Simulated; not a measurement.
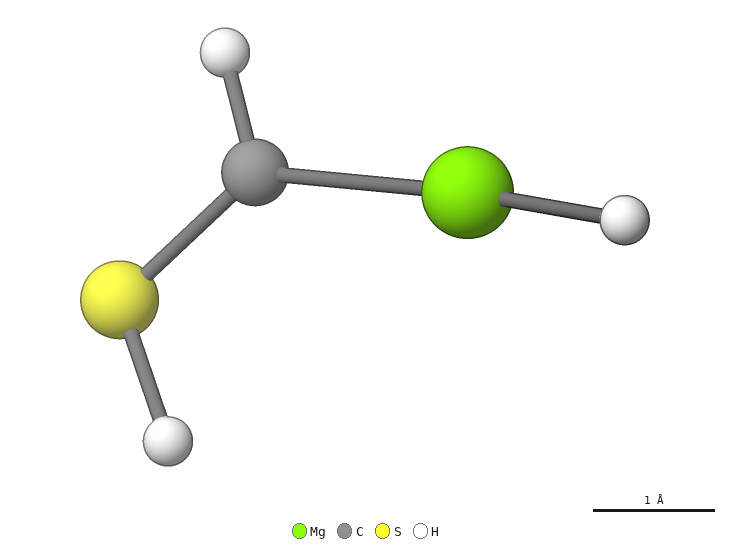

Simulated data, not a measurement (program: the program).

Charge +1, singlet.

Give the formula.

CH3MgS(+), 6 atoms: 1 carbon, 3 hydrogen, 1 magnesium and 1 sulfur.

Which point group does it belong to?

Cs.

How many bonds of each kind are drawn?

1 C–Mg, 1 C–S, 1 C–H, 1 S–H, 1 Mg–H. Sticks follow a distance rule.

How many sets of symmetry-equivalent atoms are there?

6: 1 Mg, 1 C, 1 S, 1 H, 1 H, 1 H.

Time and hardware: the run behind this (6 atoms in its input) took 17 s of wall time on 2 threads of Arm Neoverse V1. The host was shared, and the program was a development build.
